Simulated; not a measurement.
AlHCl2: several calculations on one system

**1. Relaxation**

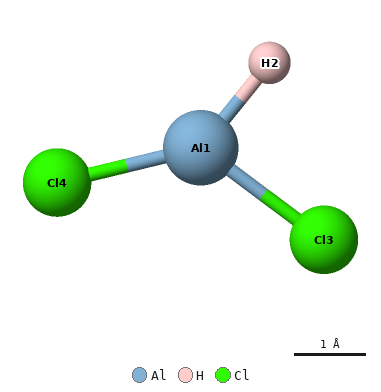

Starting structure of AlHCl2. The picture is a ball-and-stick view, seen face on.

The run was meant to prepare an end point of a later path (reaction) calculation, from a guessed geometry; whether the relaxed structure still is that end point isn't judged here.

Theory: RKS PBE0-D4/cc-pVDZ.

Input file:
```yaml
crystal:
  periodic: [false, false, false]
  atoms:
    - { symbol: Al, position_ang: [0.122461, 0.0, 0.254556] }
    - { symbol: H, position_ang: [0.463175, 0.0, 1.764831] }
    - { symbol: Cl, position_ang: [2.267322, 0.0, -0.138644] }
    - { symbol: Cl, position_ang: [-1.486158, 0.0, -1.091543] }
basis:
  gaussian: { orbitals: cc-pVDZ }
hamiltonian:
  xc: pbe0
  dispersion: d4
relax:
  f_tol: 0.03
  max_steps: 50
```

Command:
```bash
dft run input.yaml --threads 1 --pin off --max-ram 2048MiB --backend cpu --events-out ev --progress --plain --runs-dir out
```

**Predict the outcome.**

The atom that moves furthest after the best rigid fit is H2 (0.40 Å). By element the largest moves are H 0.40 Å, Cl 0.33 Å, Al 0.22 Å. Among the contacts that change: Al1–Cl3 2.181 → 2.113 Å, Al1–H2 1.548 → 1.571 Å, Al1–Cl4 2.098 → 2.115 Å. Bond angles that change, for instance: H2–Al1–Cl3 87.7° → 121.0°, H2–Al1–Cl4 142.6° → 121.2°, Cl3–Al1–Cl4 129.7° → 117.8°. Over 4 geometry steps the energy falls by 12.6 kcal/mol. Largest force component: 1.6 eV/Å at the start, 0.023 eV/Å at the end. The run took 11 s on 1 thread of AMD EPYC 7R43 64-Core Processor (Zen 3), with other jobs on the host, peak memory 0.13 GiB.

Final geometry:

```xyz
4

Al    0.3189    0.0000    0.3489
H     0.0893    0.0000    1.9029
Cl    2.2696    0.0000   -0.4643
Cl   -1.3110    0.0000   -0.9983
```

The end point in the same view:

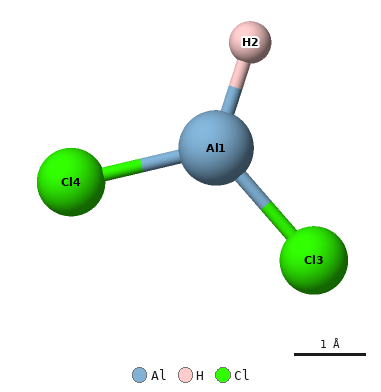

**2. Relaxation**

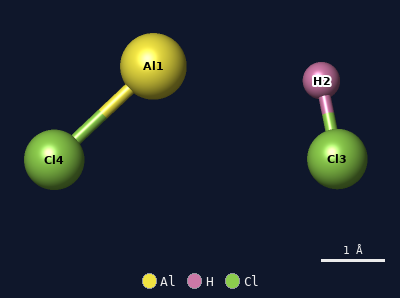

This is the input geometry for a relaxation of AlHCl$_{2}$. The picture is a ball-and-stick view, seen at a tilt.

The run was meant to prepare an end point of a later path (reaction) calculation, from a guessed geometry; whether the relaxed structure still is that end point isn't judged here.

These are results of RKS PBE0-D4/cc-pVDZ, not measurements.

The input:
```yaml
crystal:
  periodic: [false, false, false]
  atoms:
    - { symbol: Al, position_ang: [-0.984038, 0.0, 0.46713] }
    - { symbol: H, position_ang: [1.58618, 0.0, 1.475884] }
    - { symbol: Cl, position_ang: [2.448496, 0.0, 0.453722] }
    - { symbol: Cl, position_ang: [-1.683838, 0.0, -1.607536] }
basis:
  gaussian: { orbitals: cc-pVDZ }
hamiltonian:
  xc: pbe0
  dispersion: d4
relax:
  f_tol: 0.03
  max_steps: 50
output:
  orbitals: {}
```

Run as
```bash
dft run input.yaml --threads 1 --pin off --max-ram 2048MiB --backend cpu --events-out ev --progress --plain --runs-dir out
```

Q: Predict the outcome.

A: Over 14 accepted moves (17 points after the start) the energy falls by 0.094 eV. The largest force component goes from 0.84 to 0.0015 eV/Å. The line search rejected the trial steps at points 2, 7, 14 of the run, counted from 0. The atom that moves furthest after the best rigid fit is H2 (0.62 Å). By element the largest moves are H 0.62 Å, Cl 0.61 Å, Al 0.40 Å. Near-neighbour distances that change, for instance: Al1–Cl3 3.433 → 3.237 Å, H2–Cl3 1.337 → 1.293 Å, Al1–Cl4 2.190 → 2.194 Å.

Step by step:

| step | E − E(0), eV | largest force component, eV/Å | note |
| --- | --- | --- | --- |
| 0 | 0.0000 | 0.8368 |  |
| 1 | -0.0342 | 0.4660 |  |
| 2 | -0.0196 | 1.2426 | rejected |
| 3 | -0.0413 | 0.2779 |  |
| 4 | -0.0504 | 0.0707 |  |
| 5 | -0.0535 | 0.0490 |  |
| 6 | -0.0543 | 0.1137 |  |
| 7 | -0.0386 | 1.2749 | rejected |
| 8 | -0.0601 | 0.1231 |  |
| 9 | -0.0654 | 0.3631 |  |
| 10 | -0.0729 | 0.0677 |  |
| 11 | -0.0822 | 0.4836 |  |
| 12 | -0.0834 | 0.6916 |  |
| 13 | -0.0908 | 0.0387 |  |
| 14 | -0.0829 | 0.2791 | rejected |
| 15 | -0.0937 | 0.0686 |  |
| 16 | -0.0944 | 0.0408 |  |
| 17 | -0.0945 | 0.0015 |  |

The structure at the end:

```xyz
4

Al   -1.3801    0.0000    0.5419
H     2.2017    0.0000    1.5714
Cl    1.8495    0.0000    0.3271
Cl   -1.3043    0.0000   -1.6512
```

After the run, drawn alike:

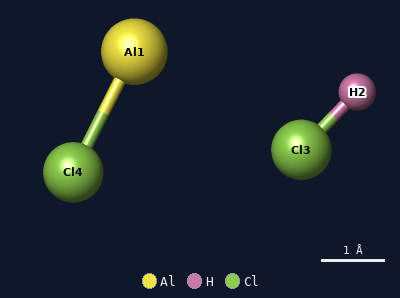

Limits of the set-up: the start holds two separate molecules, 2.8 Å apart at their closest, whose relative position is a soft coordinate.

**3. Path**

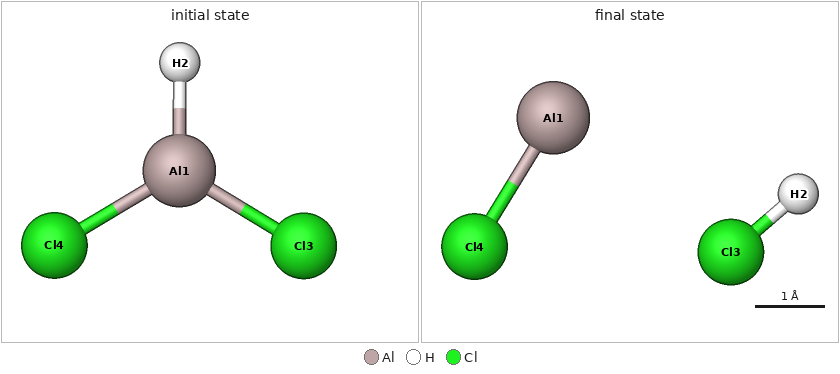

The two relaxed end points of a path for AlHCl2. A ball-and-stick model, seen face on.

Theory: RKS PBE0-D4/cc-pVDZ.

Run with 7 movable images; climbing image; force threshold 0.05 eV/Å; iteration limit 60.

Start:
```xyz
4

Al    0.3190    0.0000    0.3489
H     0.0902    0.0000    1.9031
Cl    2.2692    0.0000   -0.4653
Cl   -1.3117    0.0000   -0.9974
```

End:
```xyz
4

Al   -1.4050    0.0000    0.3770
H     2.0630    0.0000    1.7417
Cl    1.8304    0.0000    0.4696
Cl   -1.1215    0.0000   -1.7991
```

### What barrier does the band find between them, and by what path?

Forward barrier 63.4 kcal/mol, backward barrier 18.9 kcal/mol, with image 3 at the top; the reaction energy is +44.5 kcal/mol. Breaking: Al1–Cl3 (2.11 → 2.51 at the top → 3.24 Å), Al1–H2 (1.57 → 1.70 at the top → 3.73 Å). Forming: H2–Cl3 (3.22 → 1.67 at the top → 1.29 Å). The band converged in 11 iterations. The largest component of the band force went from 8 to 0.018 eV/Å. The climbing image converged on the top of the path. Its vibrational analysis gives one imaginary mode (1036i cm⁻¹), as a transition state must have.

Energies of the converged images:

| image | path (Å) | E (kcal/mol) |
| --- | --- | --- |
| 0 | 0.00 | 0.0 |
| 1 | 0.51 | 8.9 |
| 2 | 1.02 | 38.6 |
| 3 | 1.53 | 63.4 |
| 4 | 1.89 | 53.8 |
| 5 | 2.26 | 47.3 |
| 6 | 2.62 | 45.7 |
| 7 | 2.98 | 44.8 |
| 8 | 3.35 | 44.5 |

The geometry at the top of the path:

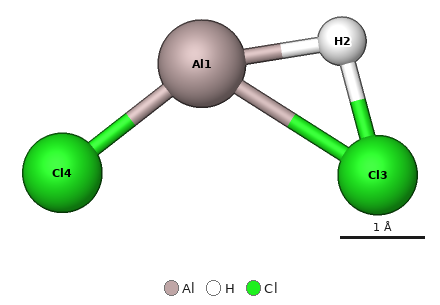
